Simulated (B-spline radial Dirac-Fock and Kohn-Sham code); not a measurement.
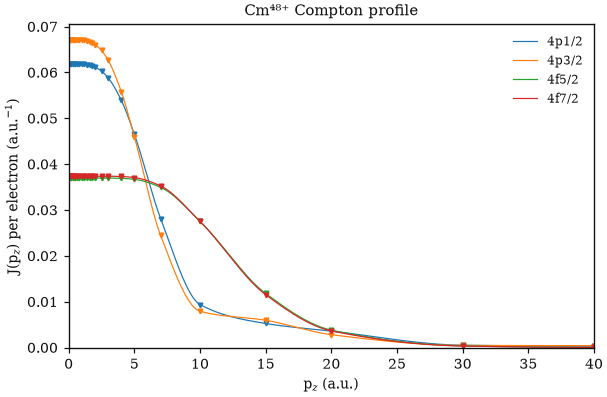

**Figure.** Compton profiles of the subshells 4p1/2, 4p3/2, 4f5/2 and 4f7/2, per electron. Species: curium in charge state +48 (Cm⁴⁸⁺), configuration [Kr] 4d10 4f2. The calculation used the impulse approximation on Dirac–Fock orbitals (average of configuration) (a B-spline radial code). Open shells are averaged over j.

What can be read from it?

4p1/2: J(0) = 0.0618, half width 6.7 a.u., ⟨p⟩ = 13.9 a.u.; 4p3/2: J(0) = 0.0671, half width 6.2 a.u., ⟨p⟩ = 12.6 a.u.; 4f5/2: J(0) = 0.0370, half width 13 a.u., ⟨p⟩ = 15.5 a.u.; 4f7/2: J(0) = 0.0374, half width 13 a.u., ⟨p⟩ = 15.3 a.u. Of these the tallest at pz = 0 is 4p3/2.
